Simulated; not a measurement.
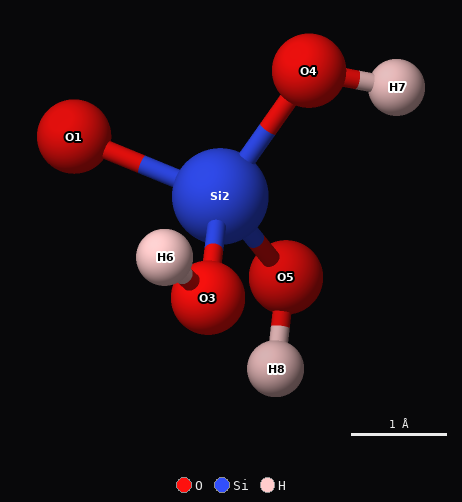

The structure as given in the input (ball-and-stick view, seen at a tilt; atoms are numbered from 1 in the order of the input).

Run report: SiH3O4 (charge +1), geometry relaxation

System: SiH3O4, charge +1.
Method: HF/STO-3G, UHF.

The geometry was optimised with HF/STO-3G. Figures and captions count atoms from 1; the log counts them from 0 in places.

Input file
```yaml
crystal:
  periodic: [false, false, false]
  atoms:
    - {symbol: O, position_ang: [-1.556473, 0.322859, 1.205781]}
    - {symbol: Si, position_ang: [-0.271320, 0.057441, 0.118956]}
    - {symbol: O, position_ang: [1.135300, -0.153700, 0.966288]}
    - {symbol: O, position_ang: [-0.265847, 1.386268, -0.867967]}
    - {symbol: O, position_ang: [-0.446847, -1.303095, -0.805819]}
    - {symbol: H, position_ang: [1.274626, 0.596916, 1.583280]}
    - {symbol: H, position_ang: [0.021795, 1.115288, -1.767004]}
    - {symbol: H, position_ang: [0.108665, -2.021877, -0.433515]}
basis:
  gaussian:
    orbitals: STO-3G
total_charge: 1
magnetization:
  spin_polarized: true
  initial_magnetization: 0
hamiltonian:
  xc: hf
relax: {}
```

Machine: 1 thread of Arm Neoverse V2, 112 GiB of memory available, shared host.

Command:
```bash
dft run job.yaml --threads 1 --pin off --max-ram 3480MiB --events-out events.jsonl --progress --plain --runs-dir runs
```

What the program printed
```
The last accepted step is kept in runs//last_step.txt (removed where the run ends without a failure and the disk answers)
Functional definition: HF
  name "HF"
  exchange = exact_x
  correlation = 0
461 factors; integrals over basis functions are off by at most 8.3e-6 eV
mean field evaluation 1: about -15841.3125 eV, gradient 2.8e1 eV
mean field evaluation 2: about -15841.3863 eV, gradient 2.8e1 eV
mean field evaluation 4: about -15846.9122 eV, gradient 4.9e0 eV
mean field evaluation 8: about -15847.2757 eV, gradient 1.4e-1 eV
mean field evaluation 16: about -15847.2803 eV, gradient 1.3e-5 eV
mean field evaluation 32: about -15849.6481 eV, gradient 1.0e-5 eV
mean field evaluation 64: about -15849.6417 eV, gradient 5.2e-2 eV
mean field evaluation 96: about -15849.6402 eV, gradient 1.1e-1 eV
mean field evaluation 128: about -15847.6357 eV, gradient 8.2e0 eV
mean field evaluation 160: about -15848.6973 eV, gradient 9.6e-1 eV
mean field evaluation 192: about -15850.3956 eV, gradient 1.2e-6 eV
mean field evaluation 224: about -15850.3586 eV, gradient 7.2e-1 eV
mean field evaluation 256: about -15849.3886 eV, gradient 1.3e0 eV
mean field evaluation 288: about -15847.8538 eV, gradient 9.8e-1 eV
mean field evaluation 320: about -15848.9224 eV, gradient 2.5e0 eV
mean field evaluation 352: about -15850.2353 eV, gradient 5.0e-1 eV
mean field evaluation 384: about -15849.2106 eV, gradient 1.4e0 eV
mean field evaluation 416: about -15847.1721 eV, gradient 6.0e-1 eV
mean field evaluation 448: about -15849.0587 eV, gradient 5.0e0 eV
mean field evaluation 480: about -15850.1750 eV, gradient 9.9e-1 eV
mean field evaluation 512: about -15850.2524 eV, gradient 1.9e-1 eV
mean field evaluation 544: about -15849.3138 eV, gradient 1.7e0 eV
mean field evaluation 576: about -15849.6525 eV, gradient 2.3e-2 eV
mean field -15850.50193487 eV, -582.4952022502 hartree, gradient 7.2e-6 eV, S^2 1.010915; 9 other end points of the search recorded, 0 dependent functions left out
the calculation of the forces begins
reference -15850.50193487 eV, -582.4952022502 hartree; 24, 24 occupied and 8, 8 virtual orbitals, 461 factors
relax step   1: F+E_penalty+E_count = -15850.50193487 eV  Δ(F+E_penalty+E_count) = +0.000e0 eV  max|allowed force component| = 6.718e0 eV/Å  Δτ_max = 0.0000 Å  (1023 SCF iters, accepted)
these checks for a lower state are left out or cut short: starts, cluster_reference, orbital_swaps, neighbouring_geometries, increment
461 factors; integrals over basis functions are off by at most 8.1e-6 eV
mean field -15851.28658245 eV, -582.5240375172 hartree, gradient 2.2e-7 eV, S^2 1.012394; 1 other end points of the search recorded, 0 dependent functions left out
[... from here on the field's lines of each further geometry are left out, up to the last ...]
relax step   2: F+E_penalty+E_count = -15851.28658245 eV  Δ(F+E_penalty+E_count) = -7.846e-1 eV  max|allowed force component| = 3.663e0 eV/Å  Δτ_max = 0.0953 Å  (151 SCF iters, accepted)
relax step   3: F+E_penalty+E_count = -15851.71791109 eV  Δ(F+E_penalty+E_count) = -4.313e-1 eV  max|allowed force component| = 1.305e0 eV/Å  Δτ_max = 0.1562 Å  (115 SCF iters, accepted)
relax step   4: F+E_penalty+E_count = -15851.76885338 eV  Δ(F+E_penalty+E_count) = -5.094e-2 eV  max|allowed force component| = 3.867e-1 eV/Å  Δτ_max = 0.0446 Å  (62 SCF iters, accepted)
relax step   5: F+E_penalty+E_count = -15851.77978484 eV  Δ(F+E_penalty+E_count) = -1.093e-2 eV  max|allowed force component| = 1.535e-1 eV/Å  Δτ_max = 0.0310 Å  (57 SCF iters, accepted)
relax step   6: F+E_penalty+E_count = -15851.78591307 eV  Δ(F+E_penalty+E_count) = -6.128e-3 eV  max|allowed force component| = 1.122e-1 eV/Å  Δτ_max = 0.0468 Å  (63 SCF iters, accepted)
relax step   7: F+E_penalty+E_count = -15851.78725794 eV  Δ(F+E_penalty+E_count) = -1.345e-3 eV  max|allowed force component| = 5.938e-2 eV/Å  Δτ_max = 0.0327 Å  (56 SCF iters, accepted)
relax step   8: F+E_penalty+E_count = -15851.78778142 eV  Δ(F+E_penalty+E_count) = -5.235e-4 eV  max|allowed force component| = 2.743e-2 eV/Å  Δτ_max = 0.0190 Å  (57 SCF iters, accepted)
relax step   9: F+E_penalty+E_count = -15851.78825530 eV  Δ(F+E_penalty+E_count) = -4.739e-4 eV  max|allowed force component| = 4.819e-2 eV/Å  Δτ_max = 0.0229 Å  (56 SCF iters, accepted)
relax step  10: F+E_penalty+E_count = -15851.78851090 eV  Δ(F+E_penalty+E_count) = -2.556e-4 eV  max|allowed force component| = 4.223e-2 eV/Å  Δτ_max = 0.0148 Å  (56 SCF iters, accepted)
relax step  11: F+E_penalty+E_count = -15851.78868929 eV  Δ(F+E_penalty+E_count) = -1.784e-4 eV  max|allowed force component| = 3.569e-2 eV/Å  Δτ_max = 0.0122 Å  (56 SCF iters, accepted)
the calculation of the forces begins
reference -15851.78874420 eV, -582.5424916209 hartree; 24, 24 occupied and 8, 8 virtual orbitals, 461 factors
relax step  12: F+E_penalty+E_count = -15851.78874420 eV  Δ(F+E_penalty+E_count) = -5.491e-5 eV  max|allowed force component| = 6.612e-3 eV/Å  Δτ_max = 0.0044 Å  (56 SCF iters, accepted)
461 factors; integrals over basis functions are off by at most 1.2e-5 eV
mean field evaluation 736: about -15851.7887 eV, gradient 9.3e-6 eV
mean field evaluation 768: about -15845.9879 eV, gradient 6.6e-4 eV
mean field evaluation 800: about -15851.6738 eV, gradient 2.5e-1 eV
mean field evaluation 832: about -15851.7244 eV, gradient 1.5e-1 eV
mean field evaluation 864: about -15850.9363 eV, gradient 7.0e0 eV
mean field evaluation 896: about -15844.9230 eV, gradient 1.1e1 eV
mean field evaluation 928: about -15844.0923 eV, gradient 1.7e1 eV
mean field evaluation 960: about -15848.6334 eV, gradient 7.7e0 eV
mean field evaluation 992: about -15845.9879 eV, gradient 3.4e-4 eV
```

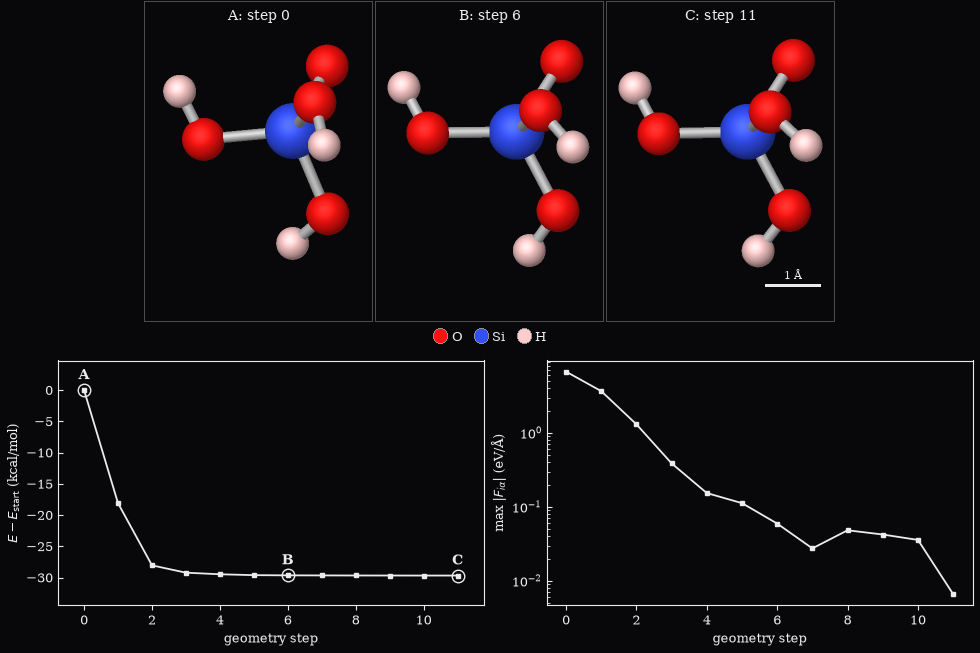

Frames of the relaxation (ball-and-stick view, seen at a tilt) above the curves, on which the letters mark them (the first geometry is step 0 here and step 1 in the log).

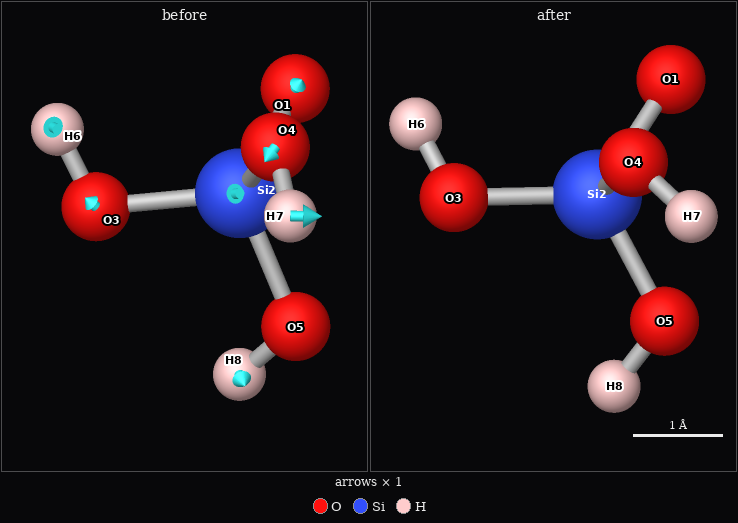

Before (left) and after (right) the relaxation, at one scale (ball-and-stick view, seen at a tilt). The teal arrows give the displacements, at true length. After 11 geometry steps the energy has fallen by 29.7 kcal/mol. Largest force component: 6.7 eV/Å at the start, 0.0066 eV/Å at the end. The largest move after the best rigid fit is that of H7, 0.36 Å. By element the largest moves are H 0.36 Å, Si 0.26 Å, O 0.23 Å. Among the contacts that change: Si2–O4 1.655 → 1.910 Å, Si2–O3 1.656 → 1.623 Å, O4–H7 0.982 → 1.013 Å, Si2–O5 1.654 → 1.626 Å. Among the angles that change: O4–Si2–O5 109.1° → 95.3°, O3–Si2–O4 113.9° → 100.5°, O1–Si2–O3 109.5° → 121.6°. (Atoms are counted from 1 in the order of the input.)

```
mean field -15851.78874420 eV, -582.5424916209 hartree, gradient 3.0e-7 eV, S^2 1.012826; 7 other end points of the search recorded, 0 dependent functions left out
the calculation of the forces begins
reference -15851.78874420 eV, -582.5424916209 hartree; 24, 24 occupied and 8, 8 virtual orbitals, 461 factors
Total energy: -15851.78874420 eV, -582.5424916209 hartree
Atom 0 at    -1.608380     0.490275     1.123450 Å, force    -0.001905    -0.002822     0.001976 eV/Å
Atom 1 at    -0.225944    -0.083145     0.327782 Å, force     0.003736     0.004332    -0.004161 eV/Å
Atom 2 at     1.242016    -0.012956     1.015581 Å, force    -0.005747     0.001913     0.001795 eV/Å
Atom 3 at    -0.070134     1.309190    -0.969695 Å, force     0.002172     0.002897    -0.000098 eV/Å
Atom 4 at    -0.471571    -1.270861    -0.754952 Å, force     0.005469    -0.006612     0.004883 eV/Å
Atom 5 at     1.272824     0.493093     1.855863 Å, force     0.002362    -0.002915    -0.001254 eV/Å
Atom 6 at    -0.297830     1.091409    -1.932562 Å, force    -0.000672    -0.000926    -0.001505 eV/Å
Atom 7 at     0.158918    -2.016904    -0.665469 Å, force    -0.005415     0.004132    -0.001635 eV/Å
Dipole moment:     0.201736     0.192560    -0.341210 e Å
```

Trajectory as extended XYZ (Å, eV, eV/Å), 12 frames, from step=1 to step=12
```
8
Properties=species:S:1:pos:R:3:forces:R:3 step=1 energy=-15850.50194
O    -1.5565    0.3229    1.2058   -0.1619   0.3689  -0.4280
Si   -0.2713    0.0574    0.1190   -0.3441  -6.7182   6.0630
O     1.1353   -0.1537    0.9663   -0.1323   0.9701  -0.8185
O    -0.2658    1.3863   -0.8680    0.0485   3.8143  -2.1110
O    -0.4468   -1.3031   -0.8058   -0.2353   1.0901  -0.6680
H     1.2746    0.5969    1.5833    0.2929  -0.0015   0.3925
H     0.0218    1.1153   -1.7670    0.4599   0.4036  -2.4802
H     0.1087   -2.0219   -0.4335    0.0723   0.0726   0.0501
8
Properties=species:S:1:pos:R:3:forces:R:3 step=2 energy=-15851.28658
O    -1.5975    0.3419    1.2198    0.0609   0.2172  -0.4044
Si   -0.2756    0.0037    0.1975    0.0700  -3.6629   3.5087
O     1.1724   -0.1253    0.9895   -0.4301   0.8274  -0.5698
O    -0.2436    1.3610   -0.8912    0.4379   1.7000  -2.3987
O    -0.4574   -1.2855   -0.8162    0.0237   0.7361  -0.0793
H     1.3012    0.6015    1.6446    0.0433  -0.2276   0.0176
H    -0.0037    1.1266   -1.8542   -0.1592   0.4333   0.0427
H     0.1042   -2.0239   -0.4898   -0.0466  -0.0235  -0.1167
8
Properties=species:S:1:pos:R:3:forces:R:3 step=3 energy=-15851.71791
O    -1.6289    0.4112    1.2210    0.2497  -0.0433  -0.2272
Si   -0.2604   -0.0783    0.3296   -0.1032  -0.7997  -0.0106
O     1.2243   -0.0613    1.0128   -0.2580   0.5902   0.2261
O    -0.1693    1.3059   -0.9275    0.1693   0.3895  -1.3052
O    -0.4548   -1.2351   -0.8278    0.4099  -0.2571   0.6561
H     1.2943    0.5976    1.7493    0.0518  -0.4066  -0.2669
H    -0.1046    1.0922   -1.9372   -0.1185   0.1019   1.1608
H     0.0993   -2.0321   -0.6203   -0.4010   0.4251  -0.2330
8
Properties=species:S:1:pos:R:3:forces:R:3 step=4 energy=-15851.76885
O    -1.6168    0.4197    1.1852    0.0351  -0.0170  -0.0627
Si   -0.2484   -0.0945    0.3250    0.1480  -0.0851  -0.1330
O     1.2334   -0.0363    1.0028   -0.2188   0.3149   0.1292
O    -0.1483    1.3436   -0.9356    0.0467  -0.2171  -0.3045
O    -0.4476   -1.2553   -0.8117    0.1228  -0.0023   0.2852
H     1.2854    0.5765    1.7748    0.0279  -0.2348  -0.1770
H    -0.1465    1.1041   -1.9275   -0.0306   0.0864   0.3867
H     0.0887   -2.0578   -0.6130   -0.1312   0.1549  -0.1240
8
Properties=species:S:1:pos:R:3:forces:R:3 step=5 energy=-15851.77979
O    -1.6133    0.4292    1.1727   -0.0107  -0.0152  -0.0107
Si   -0.2414   -0.0969    0.3293    0.1161   0.1499  -0.0887
O     1.2373   -0.0160    1.0006   -0.1071   0.1448   0.0884
O    -0.1322    1.3341   -0.9407    0.0157  -0.1463  -0.0771
O    -0.4481   -1.2485   -0.8043    0.0174  -0.0373   0.1058
H     1.2821    0.5592    1.7981    0.0113  -0.1295  -0.0939
H    -0.1741    1.0900   -1.9261   -0.0154   0.0377   0.1535
H     0.0896   -2.0510   -0.6294   -0.0273  -0.0042  -0.0774
8
Properties=species:S:1:pos:R:3:forces:R:3 step=6 energy=-15851.78591
O    -1.6071    0.4405    1.1599   -0.0146   0.0051  -0.0091
Si   -0.2297   -0.0855    0.3258    0.0061   0.0227  -0.0342
O     1.2415    0.0041    1.0016    0.0389   0.0816   0.1122
O    -0.1136    1.3276   -0.9532   -0.0012  -0.0649  -0.0340
O    -0.4474   -1.2463   -0.7923   -0.0427   0.0169  -0.0047
H     1.2766    0.5281    1.8327   -0.0067  -0.0786  -0.0905
H    -0.2156    1.0804   -1.9317   -0.0055   0.0207   0.0554
H     0.0952   -2.0487   -0.6428    0.0258  -0.0034   0.0050
8
Properties=species:S:1:pos:R:3:forces:R:3 step=7 energy=-15851.78726
O    -1.6048    0.4547    1.1470   -0.0036  -0.0013  -0.0009
Si   -0.2231   -0.0808    0.3251    0.0071   0.0298   0.0330
O     1.2463    0.0110    1.0058    0.0169   0.0039   0.0118
O    -0.1029    1.3203   -0.9610    0.0040  -0.0046  -0.0594
O    -0.4472   -1.2444   -0.7868   -0.0299  -0.0333  -0.0271
H     1.2743    0.5061    1.8530   -0.0160  -0.0141  -0.0200
H    -0.2478    1.0751   -1.9345    0.0018   0.0157   0.0542
H     0.1051   -2.0420   -0.6484    0.0197   0.0040   0.0083
8
Properties=species:S:1:pos:R:3:forces:R:3 step=8 energy=-15851.78778
O    -1.6032    0.4634    1.1415    0.0033   0.0012  -0.0063
Si   -0.2208   -0.0780    0.3241   -0.0205  -0.0109   0.0044
O     1.2474    0.0111    1.0069    0.0223  -0.0068   0.0046
O    -0.0935    1.3179   -0.9667    0.0011   0.0071  -0.0274
O    -0.4498   -1.2479   -0.7815   -0.0161  -0.0191  -0.0064
H     1.2704    0.4940    1.8608   -0.0019   0.0042   0.0019
H    -0.2667    1.0770   -1.9360    0.0018   0.0075   0.0229
H     0.1161   -2.0374   -0.6492    0.0101   0.0168   0.0063
8
Properties=species:S:1:pos:R:3:forces:R:3 step=9 energy=-15851.78825
O    -1.6025    0.4782    1.1325   -0.0013  -0.0005  -0.0032
Si   -0.2207   -0.0776    0.3238    0.0023  -0.0104   0.0073
O     1.2477    0.0063    1.0095   -0.0070  -0.0113  -0.0015
O    -0.0815    1.3142   -0.9717   -0.0086  -0.0018  -0.0482
O    -0.4578   -1.2562   -0.7716    0.0257  -0.0375   0.0186
H     1.2679    0.4828    1.8672    0.0013   0.0054  -0.0053
H    -0.2892    1.0810   -1.9365    0.0107   0.0144   0.0408
H     0.1360   -2.0284   -0.6533   -0.0231   0.0418  -0.0086
8
Properties=species:S:1:pos:R:3:forces:R:3 step=10 energy=-15851.78851
O    -1.6035    0.4853    1.1293    0.0019  -0.0025  -0.0064
Si   -0.2222   -0.0789    0.3250   -0.0134  -0.0066  -0.0046
O     1.2459   -0.0004    1.0115   -0.0012  -0.0066   0.0060
O    -0.0751    1.3115   -0.9730   -0.0111  -0.0024  -0.0422
O    -0.4641   -1.2623   -0.7642    0.0269  -0.0255   0.0217
H     1.2676    0.4824    1.8656    0.0084   0.0043  -0.0024
H    -0.2968    1.0842   -1.9360    0.0111   0.0124   0.0386
H     0.1482   -2.0217   -0.6582   -0.0225   0.0269  -0.0106
8
Properties=species:S:1:pos:R:3:forces:R:3 step=11 energy=-15851.78869
O    -1.6070    0.4872    1.1263    0.0032   0.0036  -0.0074
Si   -0.2248   -0.0803    0.3258   -0.0021  -0.0357   0.0252
O     1.2427   -0.0111    1.0153   -0.0093   0.0057  -0.0079
O    -0.0717    1.3101   -0.9709    0.0014   0.0138  -0.0147
O    -0.4702   -1.2684   -0.7570    0.0009   0.0116   0.0035
H     1.2713    0.4911    1.8579    0.0035  -0.0007  -0.0001
H    -0.2965    1.0888   -1.9338    0.0005   0.0026   0.0008
H     0.1559   -2.0174   -0.6636    0.0018  -0.0009   0.0006
8
Properties=species:S:1:pos:R:3:forces:R:3 step=12 energy=-15851.78874
O    -1.6084    0.4903    1.1235   -0.0019  -0.0028   0.0020
Si   -0.2259   -0.0831    0.3278    0.0037   0.0043  -0.0042
O     1.2420   -0.0130    1.0156   -0.0057   0.0019   0.0018
O    -0.0701    1.3092   -0.9697    0.0022   0.0029  -0.0001
O    -0.4716   -1.2709   -0.7550    0.0055  -0.0066   0.0049
H     1.2728    0.4931    1.8559    0.0024  -0.0029  -0.0013
H    -0.2978    1.0914   -1.9326   -0.0007  -0.0009  -0.0015
H     0.1589   -2.0169   -0.6655   -0.0054   0.0041  -0.0016
```

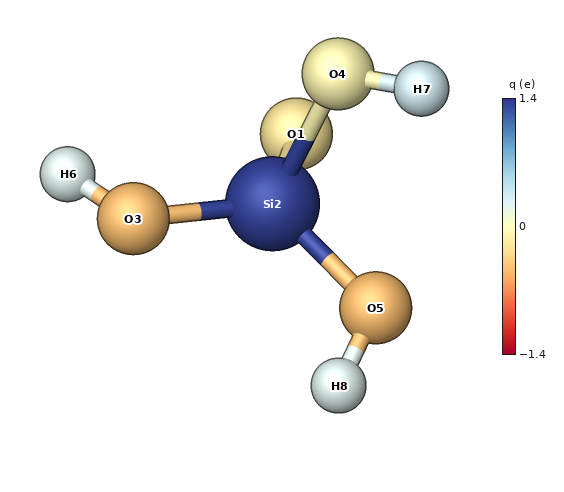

Mulliken charges, as the colour of each atom (ball-and-stick view, seen at a tilt; atoms are numbered from 1 in the order of the input; Mulliken charges depend strongly on the basis). By element: O −0.46 to −0.07, Si +1.33 and H +0.25 to +0.33 e.

Summary

| quantity | value |
| --- | --- |
| outcome | converged |
| total energy | −582.542492 hartree |
| basis functions | 32 |
| largest force | 0.010 eV/Å |
| ⟨S²⟩ | 1.013 |
| SCF solution under orbital rotations | stable |
| wall time | 15 s |
| peak memory | 0.094 GiB |

⟨S²⟩ is 1.01 against 0.00 for a pure state: the solution is spin-contaminated.
